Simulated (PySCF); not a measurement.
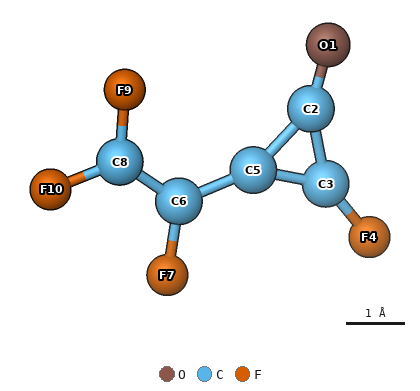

**Figure 1.** The structure as given in the input (ball-and-stick view, seen at a tilt; atoms are numbered from 1 in the order of the input). Bond lengths as drawn: C–C 1.34 to 1.47 Å, C–F 1.31 to 1.35 Å and C–O 1.18 Å.

**What a change does: NMR shielding calculation on C5F4O**

System: C5F4O.
Method of the first run: GIAO PBE0/pcSseg-1 NMR shielding, non-relativistic, gas phase (PySCF 2.14.0).

The geometry comes from this level: GFN2-xTB. Text and figures count atoms from 1; the logs count them from 0 in places.

### Input file, the first run
```
{"job": {"kind": "nmr", "xc": "PBE0", "basis": "pcSseg-1", "pop": false}, "charge": 0, "multiplicity": 1}
O      2.405065    -1.030684    -1.001014
C      1.753875    -0.519997    -0.156054
C      1.551389     0.050038     1.128539
F      1.944717     0.426572     2.320325
C      0.468154     0.004982     0.311723
C     -0.912490     0.310627     0.173990
F     -1.529472     0.892850     1.219877
C     -1.633131     0.053888    -0.931428
F     -1.130533    -0.510376    -2.006166
F     -2.908692     0.326755    -1.082322
```

The first line tells a small driver script what to run in PySCF; the rest is the geometry in Å.

Launched with:
```bash
OMP_NUM_THREADS=1 python <driver script> task.json out
```

Hardware: 1 CPU thread, shared host.

### Output (the first run)
```
coarse grid: 10864 points
cycle   1  E = -663.9184037873  dE =  2.302e+00  |g| = 1.131e+00  |ddm| = 3.400e+00
cycle   2  E = -661.3420101721  dE =  2.576e+00  |g| = 2.987e+00  |ddm| = 3.342e+00
cycle   3  E = -664.0429495290  dE = -2.701e+00  |g| = 7.159e-01  |ddm| = 3.067e+00
cycle   4  E = -664.1520034503  dE = -1.091e-01  |g| = 1.688e-01  |ddm| = 7.357e-01
cycle   5  E = -664.1579940387  dE = -5.991e-03  |g| = 9.030e-02  |ddm| = 2.767e-01
cycle   6  E = -664.1594348535  dE = -1.441e-03  |g| = 4.271e-02  |ddm| = 1.444e-01
cycle   7  E = -664.1598604393  dE = -4.256e-04  |g| = 1.066e-02  |ddm| = 5.234e-02
cycle   8  E = -664.1598832552  dE = -2.282e-05  |g| = 3.334e-03  |ddm| = 1.086e-02
cycle   9  E = -664.1598852403  dE = -1.985e-06  |g| = 1.271e-03  |ddm| = 4.162e-03
final grid: 113664 points
cycle  10  E = -664.2540894746  dE = -2.405e-05  |g| = 1.167e-02  |ddm| = 3.198e-02
cycle  11  E = -664.2540109263  dE =  7.855e-05  |g| = 2.362e-02  |ddm| = 3.080e-02
cycle  12  E = -664.2541145314  dE = -1.036e-04  |g| = 1.359e-03  |ddm| = 2.211e-02
cycle  13  E = -664.2541148729  dE = -3.415e-07  |g| = 3.804e-04  |ddm| = 1.367e-03
cycle  14  E = -664.2541148930  dE = -2.014e-08  |g| = 1.254e-04  |ddm| = 4.130e-04
cycle  15  E = -664.2541148957  dE = -2.615e-09  |g| = 5.675e-05  |ddm| = 1.668e-04
cycle  16  E = -664.2541148964  dE = -7.453e-10  |g| = 9.730e-06  |ddm| = 7.278e-05
converged SCF energy = -664.2541148964

GIAO shielding tensors (ppm)
atom      isotropic    diamagn.    paramagn.     s11        s22        s33       span
  0 O       32.767     397.357    -364.590   -155.037   -133.715    387.053    542.090
  1 C       51.390     248.637    -197.247    -73.492    100.471    127.191    200.684
  2 C       25.811     253.421    -227.610    -34.824      9.286    102.970    137.794
  3 F      251.945     470.142    -218.197     57.121    239.208    459.505    402.385
  4 C       50.295     256.840    -206.545    -83.837     86.857    147.865    231.701
  5 C       60.053     244.979    -184.926     20.555     67.684     91.919     71.363
  6 F      369.767     471.005    -101.239    333.146    384.018    392.136     58.990
  7 C       13.365     250.614    -237.248    -46.740     29.703     57.132    103.872
  8 F      264.662     474.537    -209.875    239.741    267.683    286.562     46.820
  9 F      250.344     468.978    -218.634    203.677    257.578    289.779     86.102
```

For the second run the input was changed thus:
```diff
-O      2.405065    -1.030684    -1.001014
-C      1.753875    -0.519997    -0.156054
-C      1.551389     0.050038     1.128539
-F      1.944717     0.426572     2.320325
-C      0.468154     0.004982     0.311723
-C     -0.912490     0.310627     0.173990
-F     -1.529472     0.892850     1.219877
-C     -1.633131     0.053888    -0.931428
-F     -1.130533    -0.510376    -2.006166
-F     -2.908692     0.326755    -1.082322
+O      3.035177     0.944045     0.018629
+C      2.039119     0.331127     0.189562
+C      1.300601    -0.775073     0.696412
+F      1.158741    -1.912396     1.333851
+C      0.595264     0.163110     0.016869
+C     -0.673589     0.586403    -0.469404
+F     -0.716513     1.742331    -1.148131
+C     -1.817887    -0.096922    -0.291672
+F     -1.873591    -1.239589     0.360860
+F     -3.001837     0.265653    -0.728611
```

Predict how the results change.

With the same method and basis, the second run lies 0.8 kcal/mol higher. The LUMO goes from −2.24 to −2.30 eV. The dipole moment goes from 2.33 to 3.27 D. Of all shieldings, the largest change is that of F10, by +4.9 ppm. The number of SCF iterations is the same.

### Output (the second run)
```
coarse grid: 10864 points
cycle   1  E = -663.9125416414  dE =  2.307e+00  |g| = 1.138e+00  |ddm| = 3.399e+00
cycle   2  E = -661.2304744695  dE =  2.682e+00  |g| = 3.042e+00  |ddm| = 3.434e+00
cycle   3  E = -664.0384263047  dE = -2.808e+00  |g| = 7.221e-01  |ddm| = 3.124e+00
cycle   4  E = -664.1512826559  dE = -1.129e-01  |g| = 1.625e-01  |ddm| = 7.581e-01
cycle   5  E = -664.1573693268  dE = -6.087e-03  |g| = 7.068e-02  |ddm| = 2.758e-01
cycle   6  E = -664.1580518592  dE = -6.825e-04  |g| = 4.008e-02  |ddm| = 1.157e-01
cycle   7  E = -664.1583979347  dE = -3.461e-04  |g| = 1.063e-02  |ddm| = 5.233e-02
cycle   8  E = -664.1584221603  dE = -2.423e-05  |g| = 3.345e-03  |ddm| = 1.292e-02
cycle   9  E = -664.1584243024  dE = -2.142e-06  |g| = 1.165e-03  |ddm| = 4.293e-03
final grid: 113664 points
cycle  10  E = -664.2527993029  dE = -2.423e-05  |g| = 1.196e-02  |ddm| = 2.773e-02
cycle  11  E = -664.2527166043  dE =  8.270e-05  |g| = 2.427e-02  |ddm| = 3.266e-02
cycle  12  E = -664.2528254982  dE = -1.089e-04  |g| = 1.358e-03  |ddm| = 2.324e-02
cycle  13  E = -664.2528258347  dE = -3.365e-07  |g| = 3.364e-04  |ddm| = 1.317e-03
cycle  14  E = -664.2528258493  dE = -1.456e-08  |g| = 9.565e-05  |ddm| = 3.041e-04
cycle  15  E = -664.2528258506  dE = -1.261e-09  |g| = 4.217e-05  |ddm| = 1.056e-04
cycle  16  E = -664.2528258509  dE = -3.881e-10  |g| = 1.053e-05  |ddm| = 5.559e-05
converged SCF energy = -664.2528258509

GIAO shielding tensors (ppm)
atom      isotropic    diamagn.    paramagn.     s11        s22        s33       span
  0 O       28.494     395.686    -367.192   -158.252   -140.849    384.581    542.832
  1 C       49.883     251.977    -202.094    -75.795    100.292    125.151    200.947
  2 C       28.219     247.984    -219.764    -28.204      9.570    103.293    131.497
  3 F      249.452     471.431    -221.979     54.434    239.460    454.462    400.027
  4 C       50.897     256.561    -205.664    -83.643     87.940    148.395    232.037
  5 C       60.393     244.702    -184.310     21.416     67.251     92.512     71.096
  6 F      369.817     471.058    -101.241    325.080    379.836    404.535     79.455
  7 C       13.783     250.391    -236.608    -42.422     26.393     57.377     99.799
  8 F      264.532     474.859    -210.327    248.429    267.221    277.945     29.516
  9 F      255.292     468.801    -213.509    219.768    258.082    288.026     68.258
```

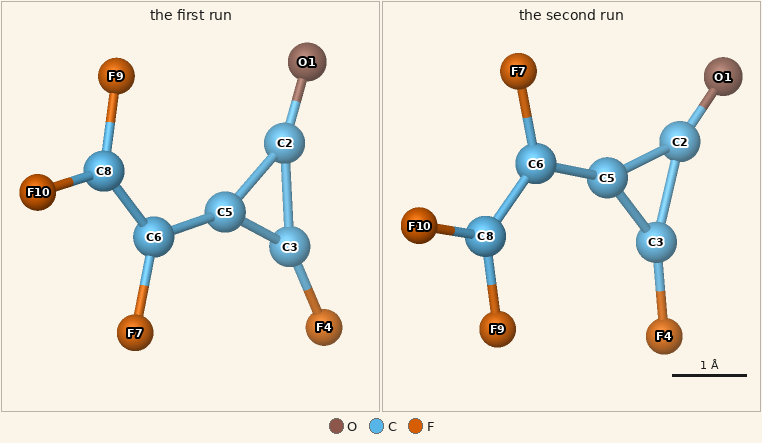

**Figure 2.** The two input geometries at one scale (ball-and-stick view, seen at a tilt). The atom that moves furthest after the best rigid fit is F7 (3.58 Å). By element the largest moves are F 3.58 Å, C 1.01 Å, O 0.65 Å. Among the contacts that change: C6–F7 1.347 → 1.341 Å.

### The two runs side by side

```csv
quantity,the first run,the second run
outcome,converged,converged
total energy (hartree),−664.254115,−664.252826
HOMO (eV),−7.94,−7.94
LUMO (eV),−2.24,−2.30
dipole moment (D),2.33,3.27
shielding of O1 (ppm),32.8,28.5
shielding of C2 (ppm),51.4,49.9
shielding of C3 (ppm),25.8,28.2
shielding of F4 (ppm),251.9,249.5
shielding of C5 (ppm),50.3,50.9
shielding of C8 (ppm),13.4,13.8
shielding of F10 (ppm),250.3,255.3
SCF iterations,16,16
basis functions,170,170
wall time (shared host),17 s,16 s
```

Hardware for the timed runs behind this: one thread of Arm Neoverse V1. The machines were shared with other jobs.
